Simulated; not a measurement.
Single-point calculation, with input and output: GeSi3

The run: single-point calculation of GeSi3 (8 atoms in the cell). Method and program: DFT, r2SCAN, plane waves, PAW, Ueff = 4 eV on Si f.

The structure was made by swapping elements on the sites of another compound; it need not be a known phase.

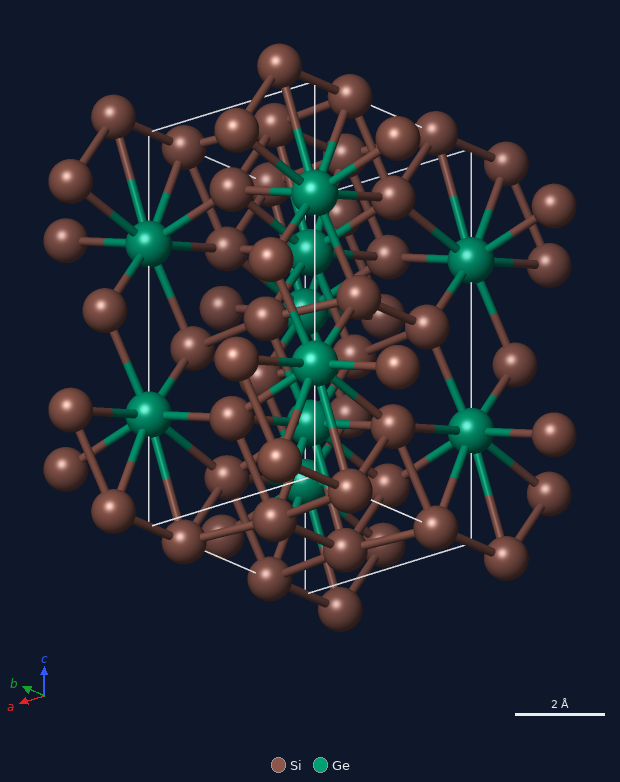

*The structure (ball-and-stick view of the cell 2 times as large as that of the calculation, set on its symmetry axes, seen at an oblique angle; bonded neighbours outside the cell are drawn too).*

## Input file
```yaml
crystal:
  lattice:
    - [2.4597410476, -2.7437126323, 0.0]
    - [2.4597410476, 2.7437126323, 0.0]
    - [0.0, 0.0, 9.5943991316]
  atoms:
    - { symbol: Si, position: [0.2811356341, 0.7188643659, 0.5] }
    - { symbol: Si, position: [0.225624489, 0.774375511, 0.0] }
    - { symbol: Si, position: [0.7188643659, 0.2811356341, 0.5] }
    - { symbol: Si, position: [0.774375511, 0.225624489, 0.0] }
    - { symbol: Si, position: [0.5, 0.5, 0.7899071337] }
    - { symbol: Si, position: [0.5, 0.5, 0.2100928663] }
    - { symbol: Ge, position: [0.0, 0.0, 0.7164156537] }
    - { symbol: Ge, position: [0.0, 0.0, 0.2835843463] }
basis:
  ecutwfc: 500
kpoints:
  mp_grid: { grid: [10, 10, 4] }
hamiltonian:
  xc: r2scan
  hubbard: { sites: [{ species: Si, l: f, u_eff: 4.0 }] }
scf:
  occupations: { method: gaussian, width: 0.1 }
  max_iter: 75
output:
  forces: true
  eigenvalues: true
  stress: true
```

Run on 1 thread of Intel Xeon (Granite Rapids), 192 GiB of memory available, shared host.

Launch command:
```bash
dft run input.yaml --threads 1 --pin off --max-ram 2560MiB --backend cpu --events-out ev --progress --plain --runs-dir out
```

## The program's output
```
Error: inconsistent input (hamiltonian.hubbard.sites[].l, hamiltonian.hubbard.sites[].shell): the file of Si doesn't list 4f, and it can't be added: PBE doesn't bind the shell 4f of the free atom, whose level lies at +1.08 eV. Type an atom or ion with it (hamiltonian.pseudopotentials.projection_atoms), take another file or name another shell
```

## Outcome

```csv
quantity,value
outcome,refused by the program
space group (tolerance 0.01 Å),Cmmm (65)
```

## Diagnosis

A setting was made wrong on purpose: a U on a shell that isn't there (`hamiltonian.hubbard`). The program refused the input: “inconsistent input (hamiltonian.hubbard.sites[].l, hamiltonian.hubbard.sites[].shell): the file of Si doesn't list 4f, and it can't be added: PBE doesn't bind the shell 4f of the free atom, whose level lies at +1.08 eV …”

The run behind this (8 atoms in its input) lasted 0.15 s of wall time on one thread of Intel Xeon 6975P-C (Granite Rapids). The machine was shared, and the program was a development build.
